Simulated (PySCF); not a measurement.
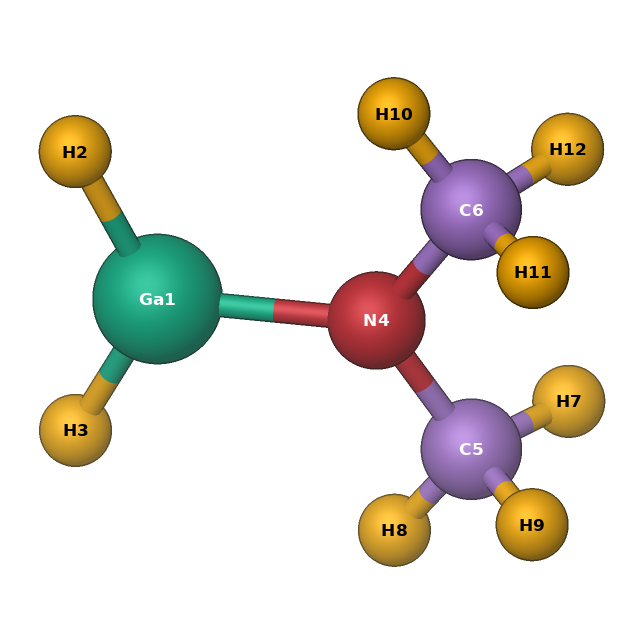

The atoms are numbered. The computed structure is the end point of a PBE0-D3(BJ)/def2-SVP optimisation. No frequency run is at hand to confirm it as a minimum.

List the bonds and their lengths.

| bond | length (Å) |
| --- | --- |
| Ga1–H2 | 1.563 |
| Ga1–H3 | 1.564 |
| Ga1–N4 | 1.825 |
| N4–C5 | 1.439 |
| N4–C6 | 1.439 |
| C5–H7 | 1.109 |
| C5–H8 | 1.100 |
| C5–H9 | 1.109 |
| C6–H10 | 1.100 |
| C6–H11 | 1.109 |
| C6–H12 | 1.108 |

Run time: the PBE0-D3(BJ)/def2-SVP geometry optimisation behind this (12 atoms in its input) took 34 s of wall time on one thread of Arm Neoverse V1, with a peak memory of 0.45 GiB. The host was shared with other jobs, which can slow a run.
